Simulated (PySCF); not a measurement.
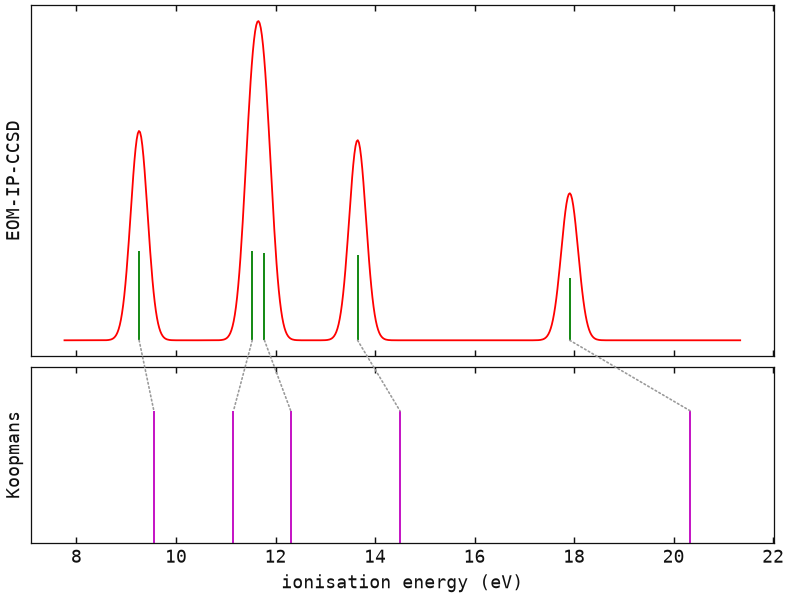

Valence photoelectron lines of PHS, SMILES P=S: vertical EOM-IP-CCSD/aug-cc-pVTZ (frozen core, PySCF, at a PBE0-D3(BJ)/def2-SVP geometry (no frequency check); 5 lines, one for each of the 5 highest orbitals, so a line of a deeper orbital can be missing among them) above, Hartree-Fock orbital energies with the sign turned below, non-relativistic; dotted lines join each line to its leading orbital. Stick heights are one-hole weights (summed over degenerate lines), not cross-sections; Gaussian width 0.40 eV.

Question: What is the first vertical ionisation energy, and how far is Koopmans' value off?

Answer: 9.26 eV from the HOMO; Koopmans gives 9.56 eV, 0.30 eV too high.

Question: List the lines.

Answer:
| hole | EOM-IP-CCSD (eV) | Koopmans (eV) | one-hole weight |
| --- | --- | --- | --- |
| HOMO | 9.26 | 9.56 | 0.95 |
| HOMO-1 | 11.53 | 11.15 | 0.95 |
| HOMO-2 | 11.78 | 12.31 | 0.94 |
| HOMO-3 | 13.65 | 14.50 | 0.91 |
| HOMO-4 | 17.91 | 20.34 | 0.67 |

Time and hardware: the PySCF run behind this (3 atoms in its input) needed 3.4 min of wall time on one thread (processor not recorded).
